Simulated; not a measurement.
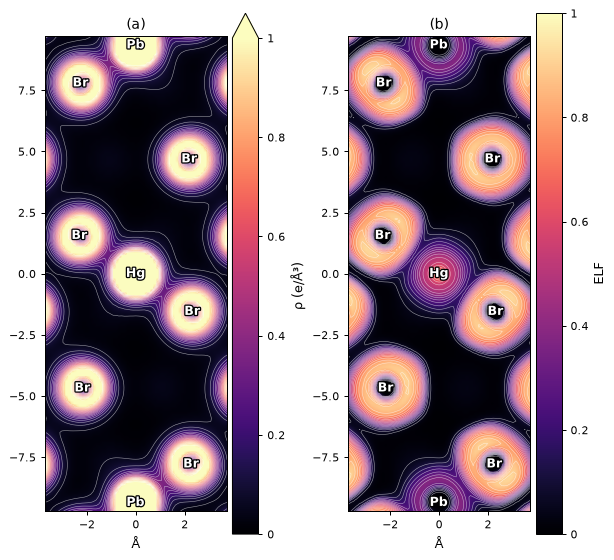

The picture shows: HgPbBr₆. (a) valence pseudo-density; (b) ELF on the (010) plane of the conventional cell.

Space group R-3; a cell that goes back to a database of computed crystals (as listed there, or changed since), not necessarily the ambient phase; started from the MgTiF6-148 prototype, which need not be the ambient phase.

Method: DFT, PBEsol, plane waves, PAW.

In a PAW calculation such maps are meaningful between the atoms, not at the nuclei.

Input file:

```
crystal:
  lattice:
    - [3.66262659, 2.11461845, 6.2411133]
    - [-3.66262659, 2.11461845, 6.2411133]
    - [0.0, -4.2292369, 6.2411133]
  atoms:
    - { symbol: Hg, position: [0.5, 0.5, 0.5] }
    - { symbol: Pb, position: [0.0, 0.0, 0.0] }
    - { symbol: Br, position: [0.67161765, 0.84245558, 0.24224433] }
    - { symbol: Br, position: [0.84245558, 0.24224433, 0.67161765] }
    - { symbol: Br, position: [0.75775567, 0.32838235, 0.15754442] }
    - { symbol: Br, position: [0.15754442, 0.75775567, 0.32838235] }
    - { symbol: Br, position: [0.32838235, 0.15754442, 0.75775567] }
    - { symbol: Br, position: [0.24224433, 0.67161765, 0.84245558] }
kpoints:
  mp_grid: { grid: [4, 4, 4] }
hamiltonian:
  xc: pbesol
scf:
  occupations: { method: fermi_dirac, width: 0.03 }
relax:
  f_tol: 0.01
  cell: {}
  max_steps: 120
output:
  write_density: true
  write_potential: true
  elf: true
  volumetric_format: npy
```

Launched as:

```sh
dft run input.yaml --threads 4 --pin off --max-ram 4608MiB --backend cpu --events-out ev --progress --plain --runs-dir out
```

Below, planes, directions and counts refer to the conventional cell (a = 6.75 Å, b = 6.75 Å, c = 18.71 Å, α = 90.00°, β = 90.00°, γ = 120.00°).

The fields are those of the run's last geometry, not of the input's.

Question: Read the bonding off the picture.

Answer:
- Atoms in the plane: Hg, Pb and Br.
- Pb–Br (2.75 Å): ρ is about 0.36 e/Å³ halfway; the ELF is about 0.40 at the midpoint and 0.25 at its lowest between the atoms.
- Hg–Br (2.78 Å): the density is about 0.31 e/Å³ at the midpoint; the ELF is about 0.25 at the midpoint.
- Between the atoms the lowest density in this plane is 0.006 e/Å³.
- The ELF also peaks beside Br, away from the bonds: lone-pair regions.
- The features right at Hg lie inside the PAW spheres, where the map follows smoothed inner orbitals and isn't to be read closely.

Run time: the PBEsol relaxation behind this (8 atoms in its input) took 43 s of wall time on 4 threads of Arm Neoverse V1, with a peak memory of 0.82 GiB. The host was shared, so the time is rough. The program was a development build.
